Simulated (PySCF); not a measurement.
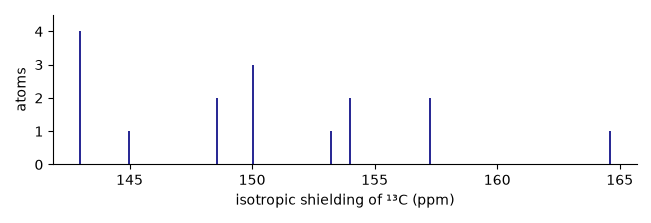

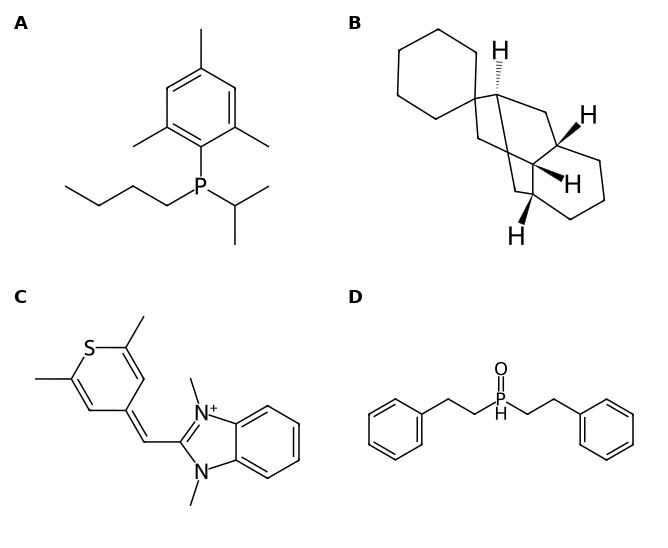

The sticks are computed shieldings of one of the molecules, for one fixed geometry (GFN2-xTB) with near-equal lines merged to their mean. Low shielding means a high chemical shift. Method: GIAO KT3/pcSseg-1 NMR shielding, non-relativistic, gas phase (PySCF 2.14.0).

Question: Which molecule gives this pattern?

Answer: B, `C1CCC2(CC1)C[C@H]1[C@@H]3CCC[C@H]1C[C@H]2C3`. Its 16 C atoms give lines at 143.0 (4 atoms), 145.0, 148.6 (2 atoms), 150.1 (3 atoms), 153.2, 154.0 (2 atoms), 157.3 (2 atoms), 164.6 ppm.

The geometry is semi-empirical. Around P such bond lengths and angles can be off by a tenth of an ångström or more and by several degrees, and values that hang on the shape move with them.

Run times: 4 timed runs behind this (KT3/pcSseg-1 NMR shielding; inputs of 37 to 44 atoms) took 39 to 93 s of wall time each, on one thread of various Arm Neoverse and Intel Xeon processors. The hosts were shared with other jobs.
